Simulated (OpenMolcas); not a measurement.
## Excited-state calculation, with input and output: C6H10O3 (part 1 of 2)

The run: excited-state calculation of C6H10O3 (propionic anhydride), multiplicity 3. Method and program: CASPT2/ANO-XS-VDZ, DKH2 (OpenMolcas 26.06).

The geometry is that of the parent species in another charge or spin state. The geometry comes from this level: GFN2-xTB.

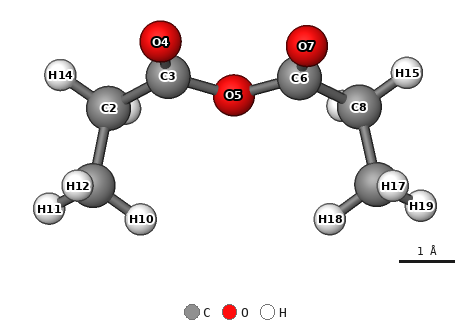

Fig. 1: The structure as given in the input (ball-and-stick view, seen at a tilt; atoms are numbered from 1 in the order of the input). Bond lengths as drawn: C–C 1.51 to 1.53 Å, C–H 1.09 Å and C–O 1.19 to 1.38 Å.

## Input file
```
&GATEWAY
Coord
19
angstrom
C        1.864410      -0.538990      -2.009990
C        1.513450       0.903790      -1.637060
C        0.041090       0.990980      -1.320680
O       -0.825830       1.266810      -2.086770
O       -0.151910       0.673260       0.005300
C       -1.389930       0.597660       0.600000
O       -2.426240       0.762550       0.039550
C       -1.216450       0.233150       2.054160
C       -1.188050      -1.291390       2.190330
H        1.663280      -1.208360      -1.177030
H        2.918620      -0.608790      -2.265180
H        1.276650      -0.860290      -2.866340
H        2.090580       1.214530      -0.766470
H        1.722900       1.564930      -2.477910
H       -2.061480       0.637910       2.611100
H       -0.285760       0.659220       2.427930
H       -2.108020      -1.721070       1.801740
H       -0.347810      -1.708490       1.640360
H       -1.089490      -1.567410       3.236940
Basis=ANO-XS-VDZ
Group=NoSym
RICD
&SEWARD
Relativistic=R02E00
&RASSCF
FileOrb=$CurrDir/step2.RasOrb
Spin=3
Nactel=2 0 0
Inactive=34
Ras2=2
OrbListing=Nothing
OrbAppear=Compact
&CASPT2
Imaginary=0.2
&RASSI
NrOfJobIphs=1 all
IphNames
JOBMIX
EJob
```

Run on 1 thread of Arm Neoverse V1, 24 GiB of memory available, shared host.

Launched with:
```bash
export MOLCAS_MEM=1860
pymolcas step4.input > step4.log
```

## Log
```
--- Start Module: gateway ---

                                              &GATEWAY

                       available to each process: 1.9 GB of memory, 1 thread

++    Symmetry information:
      ---------------------

                    Character Table for C1

                             E
                    a        1  x, y, xy, Rz, z, xz, Ry, yz, Rx, I
--

++    Basis set information:
      ----------------------

      Basis set label: C.ANO-XS...3S2P.

      Electronic valence basis set:
      ------------------
      Associated Effective Charge   6.000000 au
      Associated Actual Charge      6.000000 au
      Nuclear Model: Finite nucleus - Gaussian distribution
        Gaussian exponent, Xi/bohr**(-2):  6.80775E+08

      Shell  nPrim  nBasis  Cartesian Spherical Contaminant
         s       8       3        X
         p       4       2        X

      Basis set label: O.ANO-XS...3S2P.

      Electronic valence basis set:
      ------------------
      Associated Effective Charge   8.000000 au
      Associated Actual Charge      8.000000 au
      Nuclear Model: Finite nucleus - Gaussian distribution
        Gaussian exponent, Xi/bohr**(-2):  5.86314E+08

      Shell  nPrim  nBasis  Cartesian Spherical Contaminant
         s       8       3        X
         p       4       2        X

      Basis set label: C.ANO-XS...3S2P.

      Electronic valence basis set:
      ------------------
      Associated Effective Charge   6.000000 au
      Associated Actual Charge      6.000000 au
      Nuclear Model: Finite nucleus - Gaussian distribution
        Gaussian exponent, Xi/bohr**(-2):  6.80775E+08

      Shell  nPrim  nBasis  Cartesian Spherical Contaminant
         s       8       3        X
         p       4       2        X

      Basis set label: O.ANO-XS...3S2P.

      Electronic valence basis set:
      ------------------
      Associated Effective Charge   8.000000 au
      Associated Actual Charge      8.000000 au
      Nuclear Model: Finite nucleus - Gaussian distribution
        Gaussian exponent, Xi/bohr**(-2):  5.86314E+08

      Shell  nPrim  nBasis  Cartesian Spherical Contaminant
         s       8       3        X
         p       4       2        X

      Basis set label: C.ANO-XS...3S2P.

      Electronic valence basis set:
      ------------------
      Associated Effective Charge   6.000000 au
      Associated Actual Charge      6.000000 au
      Nuclear Model: Finite nucleus - Gaussian distribution
        Gaussian exponent, Xi/bohr**(-2):  6.80775E+08

      Shell  nPrim  nBasis  Cartesian Spherical Contaminant
         s       8       3        X
         p       4       2        X

      Basis set label: H.ANO-XS...2S.

      Electronic valence basis set:
      ------------------
      Associated Effective Charge   1.000000 au
      Associated Actual Charge      1.000000 au
      Nuclear Model: Finite nucleus - Gaussian distribution
        Gaussian exponent, Xi/bohr**(-2):  2.12482E+09

      Shell  nPrim  nBasis  Cartesian Spherical Contaminant
         s       4       2        X
--

++    Molecular structure info:
      -------------------------

                    ************************************************
                    **** Cartesian Coordinates / bohr, angstrom ****
                    ************************************************

     Center  Label                x              y              z                     x              y              z
        1      C1               3.523224      -1.018543      -3.798331              1.864410      -0.538990      -2.009990
        2      C2               2.860006       1.707916      -3.093595              1.513450       0.903790      -1.637060
        3      C3               0.077649       1.872681      -2.495723              0.041090       0.990980      -1.320680
        4      O4              -1.560593       2.393924      -3.943424             -0.825830       1.266810      -2.086770
        5      O5              -0.287068       1.272277       0.010016             -0.151910       0.673260       0.005300
        6      C6              -2.626587       1.129414       1.133836             -1.389930       0.597660       0.600000
        7      O7              -4.584929       1.441011       0.074739             -2.426240       0.762550       0.039550
        8      C8              -2.298757       0.440590       3.881800             -1.216450       0.233150       2.054160
        9      C9              -2.245089      -2.440373       4.139124             -1.188050      -1.291390       2.190330
       10      H10              3.143144      -2.283469      -2.224264              1.663280      -1.208360      -1.177030
       11      H11              5.515392      -1.150446      -4.280570              2.918620      -0.608790      -2.265180
       12      H12              2.412519      -1.625712      -5.416598              1.276650      -0.860290      -2.866340
       13      H13              3.950624       2.295129      -1.448418              2.090580       1.214530      -0.766470
       14      H14              3.255809       2.957289      -4.682571              1.722900       1.564930      -2.477910
       15      H15             -3.895633       1.205475       4.934264             -2.061480       0.637910       2.611100
       16      H16             -0.540008       1.245745       4.588123             -0.285760       0.659220       2.427930
       17      H17             -3.983580      -3.252351       3.404795             -2.108020      -1.721070       1.801740
       18      H18             -0.657266      -3.228578       3.099831             -0.347810      -1.708490       1.640360
       19      H19             -2.058838      -2.961976       6.116930             -1.089490      -1.567410       3.236940

                    *************************************************
                    **** InterNuclear Distances / bohr, angstrom ****
                    *************************************************

     Atom centers         bohr        angstrom
   19 H19       9 C9      2.053893        1.086873
   11 H11       1 C1      2.053944        1.086901
   17 H17       9 C9      2.054482        1.087185
   12 H12       1 C1      2.054534        1.087212
   10 H10       1 C1      2.054795        1.087351
   18 H18       9 C9      2.054892        1.087402
   16 H16       8 C8      2.059215        1.089690
   13 H13       2 C2      2.059338        1.089755
   14 H14       2 C2      2.059718        1.089956
   15 H15       8 C8      2.059792        1.089995
    4 O4        3 C3      2.247524        1.189339
    7 O7        6 C6      2.248084        1.189635
    6 C6        5 O5      2.599371        1.375528
    5 O5        3 C3      2.602351        1.377105
    3 C3        2 C2      2.850633        1.508490
    8 C8        6 C6      2.851887        1.509153
    9 C9        8 C8      2.892930        1.530873
    2 C2        1 C1      2.893111        1.530968
   19 H19      18 H18     3.337419        1.766086
   11 H11      10 H10     3.337619        1.766192
   12 H12      11 H11     3.338302        1.766553
   19 H19      17 H17     3.338357        1.766583
   12 H12      10 H10     3.340277        1.767598
   18 H18      17 H17     3.340350        1.767637
   14 H14      13 H13     3.373569        1.785216
   16 H16      15 H15     3.373670        1.785269
   14 H14       3 C3      4.007416        2.120633
   15 H15       6 C6      4.007433        2.120642
   13 H13       3 C3      4.034259        2.134838
   16 H16       6 C6      4.037257        2.136424
   11 H11       2 C2      4.078017        2.157993
   19 H19       8 C8      4.078090        2.158032
   15 H15       9 C9      4.080288        2.159196
   14 H14       1 C1      4.081744        2.159966
   13 H13       1 C1      4.084750        2.161557
   16 H16       9 C9      4.086119        2.162281
   17 H17       8 C8      4.087049        2.162773
   12 H12       2 C2      4.087745        2.163142
   10 H10       2 C2      4.094760        2.166854
   18 H18       8 C8      4.094968        2.166964
    7 O7        5 O5      4.301659        2.276340
    5 O5        4 O4      4.302283        2.276670
    5 O5        2 C2      4.441425        2.350301
    8 C8        5 O5      4.441769        2.350483
    8 C8        7 O7      4.552048        2.408840
    4 O4        2 C2      4.553516        2.409617
   16 H16       5 O5      4.585166        2.426365
    6 C6        3 C3      4.586833        2.427248
   13 H13       5 O5      4.596878        2.432563
    9 C9        6 C6      4.681952        2.477582
    3 C3        1 C1      4.682729        2.477994
   19 H19      15 H15     4.705333        2.489955
   14 H14      11 H11     4.705402        2.489992
   13 H13      10 H10     4.713547        2.494302
   17 H17      15 H15     4.713727        2.494397
   18 H18      16 H16     4.716814        2.496030
   14 H14      12 H12     4.717397        2.496339
   13 H13      11 H11     4.726687        2.501255
   19 H19      16 H16     4.727474        2.501671
   14 H14       4 O4      4.905247        2.595745
   15 H15       7 O7      4.913816        2.600280
   17 H17       6 C6      5.118452        2.708568
    7 O7        4 O4      5.118621        2.708658
   12 H12       3 C3      5.120730        2.709774
   18 H18       6 C6      5.170634        2.736182
   10 H10       3 C3      5.171512        2.736646
    6 C6        4 O4      5.339840        2.825722
    7 O7        3 C3      5.341652        2.826681
   10 H10       5 O5      5.422333        2.869375
   18 H18       5 O5      5.471901        2.895605
--

            Nuclear Potential Energy            462.09733553 au

--- Stop Module: gateway /rc=_RC_ALL_IS_WELL_ ---

--- Start Module: seward ---

                                              &SEWARD

                       available to each process: 1.9 GB of memory, 1 thread

               SEWARD will generate:
                  Multipole Moment integrals up to order  2
                  Kinetic Energy integrals
                  Nuclear Attraction integrals (finite nuclei - Gaussian type)
                  One-Electron Hamiltonian integrals
                  Velocity integrals
                  Relativistic Douglas-Kroll-Hess integrals:
                    - Parametrization         : EXP
                    - DKH order of Hamiltonian: 2
                    - DKH order of Properties : 0
                         - multipole moment operators
                         - electric potential operators
                         - contact operators
                  Orbital angular momentum around ( -0.8012   0.7315  -0.4643 )
                  Velocity quadrupole around ( -0.8012   0.7315  -0.4643 )
                  RI decomposed two-electron repulsion integrals stored Cholesky style
                   - acCD auxiliary basis
                   - CD Threshold:   1.00E-04

                   Integrals are discarded if absolute value <: 1.00E-14
                   Integral cutoff threshold is set to       <: 1.00E-16

            Nuclear Potential Energy            462.09733553 au

      Basis set specifications :
      Symmetry species         a
      Basis functions          101

--- Stop Module: seward /rc=_RC_ALL_IS_WELL_ ---
--- Module seward spent 1 second ---

--- Start Module: rasscf ---

                                              &RASSCF

                       available to each process: 1.9 GB of memory, 1 thread

      Header of the ONEINT file:
      --------------------------

      OrdInt status: non-squared

      Cartesian coordinates in angstrom:
      -----------------------------------------------------
      No.  Label        X            Y            Z
      -----------------------------------------------------
       1   C1         1.86441000  -0.53899000  -2.00999000
       2   C2         1.51345000   0.90379000  -1.63706000
       3   C3         0.04109000   0.99098000  -1.32068000
       4   O4        -0.82583000   1.26681000  -2.08677000
       5   O5        -0.15191000   0.67326000   0.00530000
       6   C6        -1.38993000   0.59766000   0.60000000
       7   O7        -2.42624000   0.76255000   0.03955000
       8   C8        -1.21645000   0.23315000   2.05416000
       9   C9        -1.18805000  -1.29139000   2.19033000
      10   H10        1.66328000  -1.20836000  -1.17703000
      11   H11        2.91862000  -0.60879000  -2.26518000
      12   H12        1.27665000  -0.86029000  -2.86634000
      13   H13        2.09058000   1.21453000  -0.76647000
      14   H14        1.72290000   1.56493000  -2.47791000
      15   H15       -2.06148000   0.63791000   2.61110000
      16   H16       -0.28576000   0.65922000   2.42793000
      17   H17       -2.10802000  -1.72107000   1.80174000
      18   H18       -0.34781000  -1.70849000   1.64036000
      19   H19       -1.08949000  -1.56741000   3.23694000
      -----------------------------------------------------
      Nuclear repulsion energy =  462.09733553

++    Wave function specifications:
      -----------------------------

      Number of closed shell electrons          68
      Number of electrons in active shells       2
      Max number of holes in RAS1 space          0
      Max nr of electrons in RAS3 space          0
      Number of inactive orbitals               34
      Number of active orbitals                  2
      Number of secondary orbitals              65
      Spin quantum number                      1.0
      State symmetry                             1
--

++    Orbital specifications:
      -----------------------

      Symmetry species                           1
                                                 a
      Frozen orbitals                            0
      Inactive orbitals                         34
      Active orbitals                            2
      RAS1 orbitals                              0
      RAS2 orbitals                              2
      RAS3 orbitals                              0
      Secondary orbitals                        65
      Deleted orbitals                           0
      Number of basis functions                101
--

++    CI expansion specifications:
      ----------------------------

      Number of CSFs                             1
      Number of determinants                     1
      Number of root(s) required                 1
      Root chosen for geometry opt.              1
      CI root used                               1

      highest root included in the CI            1
      max. size of the explicit Hamiltonian      1
--

++    Optimization specifications:
      ----------------------------

      RASSCF algorithm: LK RI/DF
      Maximum number of macro iterations       200
      Maximum number of SX iterations          100
      Threshold for RASSCF energy            1.000E-08
      Threshold for max MO rotation          1.000E-01
      Threshold for max BLB element          1.000E-04
      Level shift parameter                  5.000E-01
      Make Quasi-Newton update
--

      The MO-coefficients are taken from the file:
      step2.RasOrb
      Title: RASSCF average (pseudo-natural) orbitals

      Total molecular charge    0.00

      ************************************************************************************************************************
      *                                            Wave function control section                                             *
      ************************************************************************************************************************

                                         RASSCF iterations: Energy and convergence statistics
                                         ----------------------------------------------------
```

The OpenMolcas run behind this (19 atoms in its input) needed 8.7 s of wall time on one thread of Arm Neoverse V1. The machine was shared with other jobs.
